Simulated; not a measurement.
System: 2H-CrOS bilayer, 2H (AA').

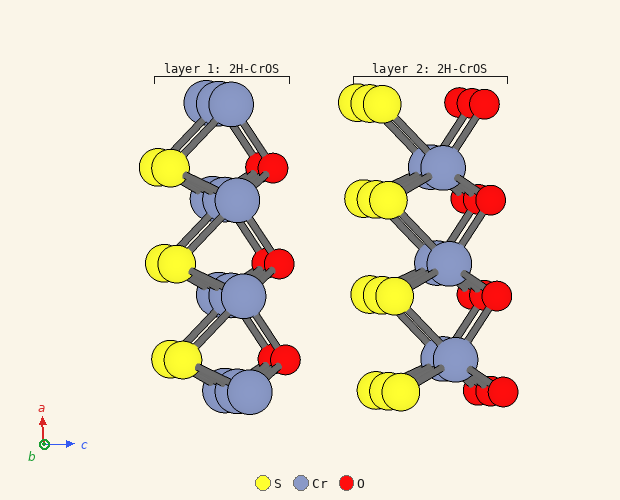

The structure (sulfur yellow, chromium light blue, oxygen red). Bonds to atoms that aren't drawn are left out. 3×2×1 cells are drawn. Some periodic images of atoms are drawn too.

The cell holds 6 atoms: 2 S, 2 Cr and 2 O. Its edges and angles: a = 2.813 Å, b = 2.813 Å, c = 26.057 Å, α = 90.0°, β = 90.0°, γ = 120.0°. Regions: layer 1: 2H-CrOS, 3 atoms (1 S, 1 Cr and 1 O); layer 2: 2H-CrOS, 3 atoms (1 S, 1 Cr and 1 O). Vacuum lies along c.

```xyz
6
Lattice="2.8128 0.0000 0.0000 -1.4064 2.4360 0.0000 0.0000 0.0000 26.0571" Properties=species:S:1:pos:R:3
S     0.0000    1.6240    9.0000
Cr    0.0000    0.0000   10.5561
O     0.0000    1.6240   11.6297
S     0.0000    0.0000   14.4334
Cr    0.0000    1.6240   15.9974
O     0.0000    0.0000   17.0571
```

Computed with an electronic-structure code: plane-wave DFT, PBE-D3(BJ), built-in PAW. Settings: cutoff 420 eV, 18×18×1 k-mesh, smearing width 0.02585 eV, 2 layers, stack 2H-CrOS bilayer (2H stacking). This run has no spin polarisation, although Cr can carry a moment. The main runs have no spin polarisation; a magnetic state could lie lower and would change these results.

Question: Give the electronic bands at this level of theory.

An even count of 52 valence electrons could fill 26 bands, but bands overlap in energy here, so the system is a metal. Of the bands kept, 2 cross the Fermi level on this path.

The electronic bands at the labelled points (eV, zero at the Fermi level):

```tsv
point	band 23	band 24	band 25	band 26	band 27	band 28	band 29	band 30
Γ	-1.64	-1.64	-0.36	0.15	1.13	1.13	1.69	1.69
M	-2.36	-1.81	-1.57	-0.98	0.40	0.42	0.88	0.91
K	-3.18	-2.53	-1.39	-0.91	-0.07	0.37	1.15	1.41
Γ	-1.64	-1.64	-0.36	0.15	1.13	1.13	1.69	1.69
```

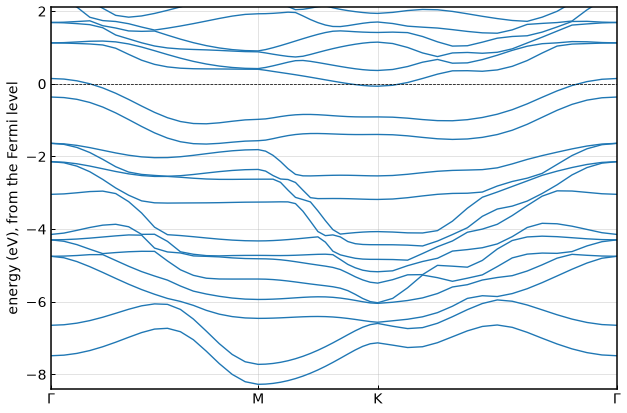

Electronic bands along the path.

Wall times in the study that this comes from, which may hold more runs than are used here (PBE-D3(BJ), CrSO, 6 atoms), all on 2 threads of Arm Neoverse N1, shared host:

| run | k-mesh | cutoff | runs | wall time |
| --- | --- | --- | --- | --- |
| cell relaxation | 12×12×1 | 420 eV | 1 | 3.2 min |
| SCF, bands and DOS | 18×18×1 | 420 eV | 2 | 79 to 88 s each |
| SCF and bands | 18×18×1 | 420 eV | 4 | 50 to 52 s each |
| SCF and bands (altered settings) | 18×18×1 | 420 eV | 1 | 52 s |
| SCF and bands (altered settings) | 18×18×1 | 1380 eV | 1 | 5.8 min |

[Logs are printed without paths, hosts, clocks, repeated set-up lines and the standing remarks that a program may print on its own settings, such as how far it seeks lower states.]

[Hosts, paths, dates, database ids (printed as entryN), source tags and the programs' standing remarks are cut or masked in the printed files.]

[Maps of the electrostatic potential energy from the program leave out the sawtooth potential of an applied field or a dipole correction, so their vacuum need not be flat; planar profiles and work functions include it.]
